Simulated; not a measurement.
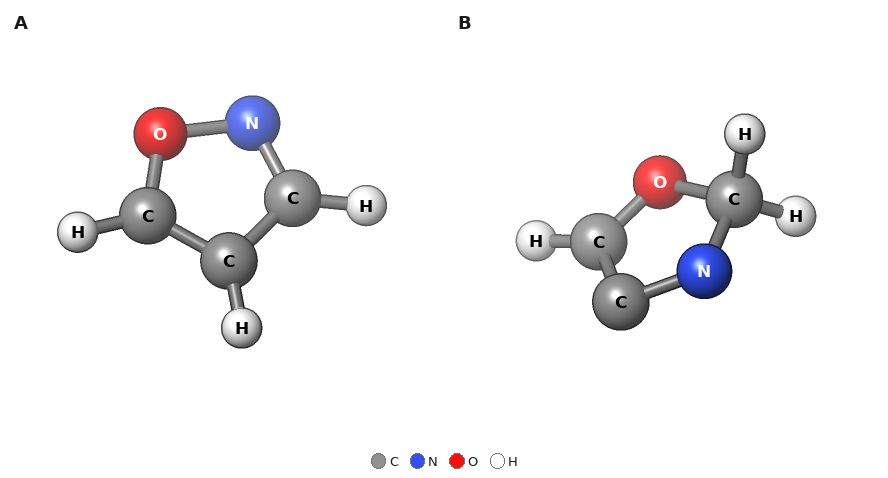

Atoms fade into the background with distance from the viewer. Computed geometry: PBE0-D4/def2-TZVP optimisation.

> How are A and B related: the same structure turned, mirror images, conformers, diastereomers or constitutional isomers?

They are constitutional isomers of C3H3NO: A is c1cnoc1, B is C1=COCN=1

Time and hardware: of two timed runs behind this (PBE0-D4/def2-TZVP relaxation), the shorter took 10 s of wall time and the longer 36 s, on 2 to 4 threads of Arm Neoverse V1 or Arm Neoverse V2. Shared hosts; development build.
